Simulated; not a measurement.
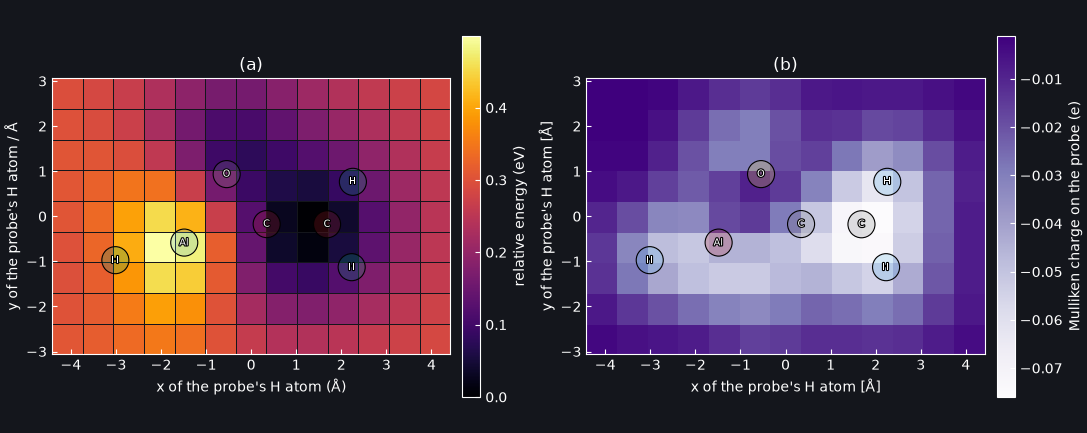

C₂H₃AlO (SMILES C=[C]1[O][AlH]1) with the probe HF. The probe is moved over a plane parallel to the molecule's main plane, 2.50 Å above it. First axis: x of the probe's H atom. Second axis: y of the probe's H atom. Nothing is relaxed (molecule and probe rigid, the probe upright with H nearest the plane). The grid has 13 × 9 points. Energies: eV, counted from the lowest grid point. All numbers below come from an electronic-structure code, RKS PBE-D4/def2-SVPD.

Panel (a) is the energy; panel (b) is the computed Mulliken charge on the probe, in e.

The picture shows one coloured cell a grid point, labelled circles for the molecule's atoms, projected on the plane.

**How does the Mulliken charge on the probe vary over the map, and what is it at the lowest grid point?**

Leaving out the highest fifth of the energies, it runs from −0.08 e at x of the probe's H atom = 2.04 Å, y of the probe's H atom = 0.00 Å to 0.00 e at x of the probe's H atom = −4.08 Å, y of the probe's H atom = 2.04 Å. At the lowest grid point, x of the probe's H atom = 1.36 Å, y of the probe's H atom = 0.00 Å, it is −0.07 e.

The run behind this (9 atoms in its input) took 12 min of wall time on one thread of Arm Neoverse V1. The command was `dft run input.yaml --threads 1 --pin off --max-ram 2560MiB --backend cpu --events-out ev --progress --plain --runs-dir out`. The host was shared, and the program was a development build.
